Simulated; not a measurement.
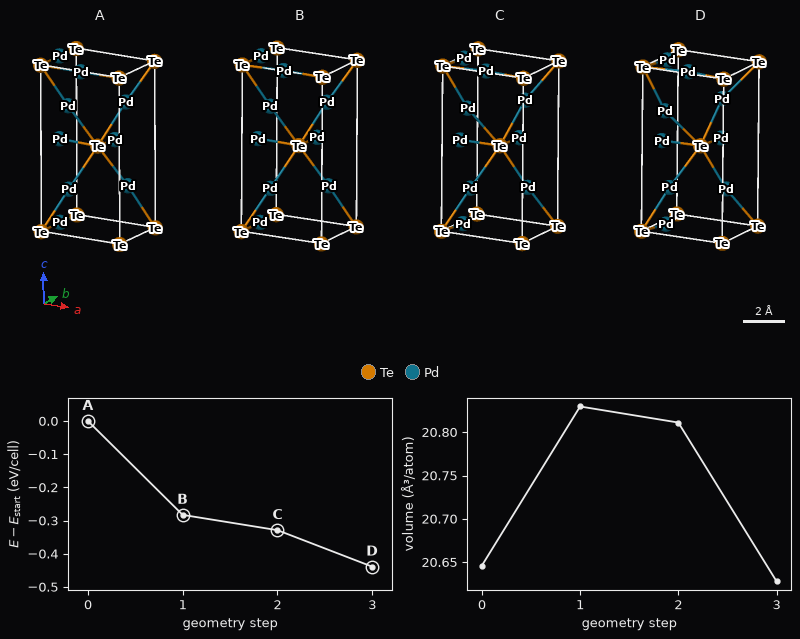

Frames of a relaxation of crystalline TePd₄ (a generated structure, set up in P1) (coarse preliminary run), marked on the history of the run. Style: ball-and-stick. Shown: the cell of the calculation, slightly off an axis.

Computed with DFT PBE, scalar-relativistic, plane waves, PAW. Set-up: plane-wave cutoff 420 eV; k-point mesh 4 × 4 × 4; occupations gaussian; smearing width 0.2 eV; no spin polarisation; cell and atoms relaxed; force threshold 0.025 eV/Å; at most 60 steps.

**Describe the path.**

The run was cut off at its time limit before the relaxation converged, so the last structure is only a point on the way. Over 3 geometry steps the energy falls by 0.439 eV per cell of the calculation. The largest force component goes from 1.6 to 0.43 eV/Å. The pressure goes from 1.99 to −0.91 GPa. The atom that moves furthest relative to the cell is a Pd atom (0.41 Å along [−2 −2 1]). Largest moves by element: Pd 0.41 Å, Te 0.06 Å. The drawn cell changes as follows: a 5.042 → 5.139 Å (+1.9 %), b 5.184 → 5.120 Å (−1.2 %), c 8.389 → 8.276 Å (−1.3 %), α 90.7° → 89.7°, β 90.8° → 90.0°, γ 109.6° → 108.7°; the volume changes by −0.1 %. Near-neighbour distances that change, for instance: Pd–Te 2.405 → 2.570 Å, Pd–Te 2.473 → 2.591 Å, Pd–Te 2.703 → 2.612 Å, Pd–Te 2.516 → 2.604 Å. Among the angles between lasting bonds that change: Te–Pd–Te 176.1° → 158.7°, Te–Pd–Te 176.9° → 161.8°, Te–Pd–Te 175.9° → 163.0°. The space group stays P1 (No. 1). From step 0 to 1: a Pd atom moves most (0.15 Å), volume +0.9 %, energy −0.283 eV per cell of the calculation. From step 1 to 2: a Pd atom moves most (0.20 Å), energy −46.1 meV per cell of the calculation. From step 2 to 3: a Pd atom moves most (0.19 Å), volume −0.9 %, energy −0.110 eV per cell of the calculation.

```
step  E − E(0), meV/atom  largest force component, eV/Å  pressure, GPa  volume, Å³/atom
   0                0.00                         1.6137           1.99           20.646
   1              -28.28                         0.4263           0.27           20.830
   2              -32.89                         0.3171          -0.31           20.811
   3              -43.90                         0.4301          -0.91           20.628
```

Cost: the PBE cell relaxation behind this (10 atoms in its input) was stopped at its time limit after 9.4 min of wall time on one thread of Intel Xeon at 2.5 GHz (Skylake/Cascade Lake), with a peak memory of 0.82 GiB. Launch command: `dft run input.yaml --threads 1 --pin off --max-ram 2560MiB --backend cpu --events-out ev --progress --plain --runs-dir out`. The host was shared, so the time is rough. The program was a development build.
